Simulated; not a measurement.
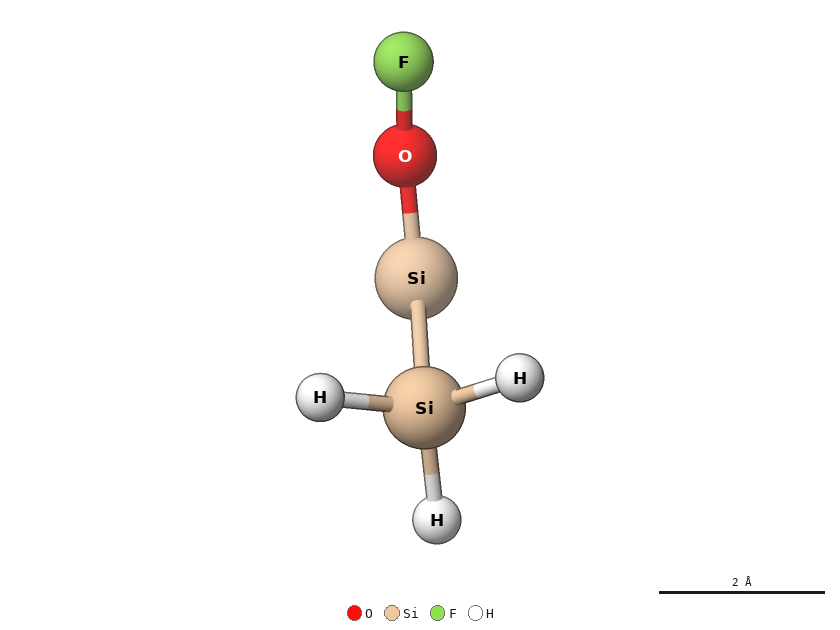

The picture shows the input geometry.

Input file:

```yaml
crystal:
  periodic: [false, false, false]
  atoms:
    - {symbol: O, position_ang: [1.890990, -0.735897, 1.524027]}
    - {symbol: Si, position_ang: [0.666246, -0.938947, 0.664084]}
    - {symbol: F, position_ang: [2.793774, -0.179665, 2.204605]}
    - {symbol: Si, position_ang: [-0.474155, 0.747190, -0.486412]}
    - {symbol: H, position_ang: [0.496255, 1.353347, -1.428708]}
    - {symbol: H, position_ang: [-0.909406, 1.737677, 0.526601]}
    - {symbol: H, position_ang: [-1.634326, 0.173970, -1.208429]}
basis:
  gaussian: {orbitals: def2-SVP}
hamiltonian: {xc: pbe, dispersion: d4}
relax: {f_tol: 0.03, max_steps: 250}
```

It was started with:

```sh
dft run in.yaml --threads 2 --pin off --events-out ev --progress --plain --max-ram 4352MiB
```

Result (its end):

```
857 factors; their error is unknown
mean field -20542.79894656 eV, -754.9339368769 hartree, gradient 1.8e-5 eV, S^2 0.000000; 1 other end points of the search recorded, 0 dependent functions left out
the calculation of the forces begins
reference -20542.79897685 eV, -754.9339379901 hartree; 24, 24 occupied and 55, 55 virtual orbitals, 857 factors
Total energy: -20542.95141506 eV, -754.9395399908 hartree
Atom 0 at     1.771512    -0.974739     1.479111 Å, force     0.009228     0.016262     0.013595 eV/Å
Atom 1 at     0.503015    -1.445440     0.586499 Å, force    -0.002915     0.016955    -0.000461 eV/Å
Atom 2 at     2.071617     0.695742     1.487354 Å, force     0.003314    -0.024651    -0.010462 eV/Å
Atom 3 at    -0.257769     0.675507    -0.296441 Å, force    -0.014274     0.022285    -0.013146 eV/Å
Atom 4 at     0.835620     1.222446    -1.166950 Å, force    -0.003587    -0.012133     0.004544 eV/Å
Atom 5 at    -0.615215     1.586290     0.840385 Å, force    -0.009570    -0.026242    -0.004100 eV/Å
Atom 6 at    -1.479403     0.397869    -1.134190 Å, force     0.017805     0.007525     0.010029 eV/Å
Dipole moment:    -0.551929    -0.202372    -0.387497 e Å
```

The run behind this (7 atoms in its input) took 14 s of wall time on 2 threads of Arm Neoverse V2. The host was shared, so the time is rough. The program was a development build.
